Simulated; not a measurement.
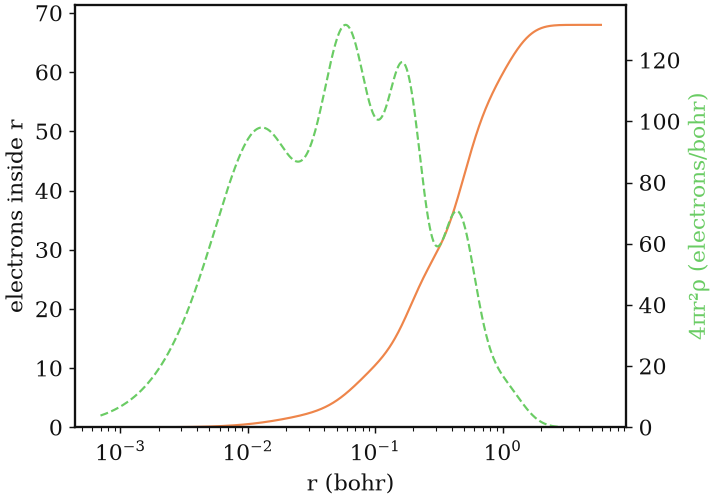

Hf⁴⁺ (Z = 72, 68 electrons); electrons: [Xe] 4f14. Theory: scalar-relativistic Kohn-Sham, LDA (Slater exchange, Perdew-Wang correlation), spin-polarised, spherical densities, finite nucleus (computed with the in-house radial solver).

The plot shows the number of electrons inside radius r (solid) and the radial density 4πr²ρ (dashed).

What does the plot show?

Answer. The count levels off at 68 electrons. Half of them lie within 0.376 bohr, 90 % within 1.09 bohr and 99 % within 1.95 bohr. The radial density has minima at 0.0247, 0.106 and 0.310 bohr, where the count stands at 1.9, 11.1 and 29.9; these part the shells that the density resolves.

The run behind this took 15 s of wall time on one thread (processor not recorded).
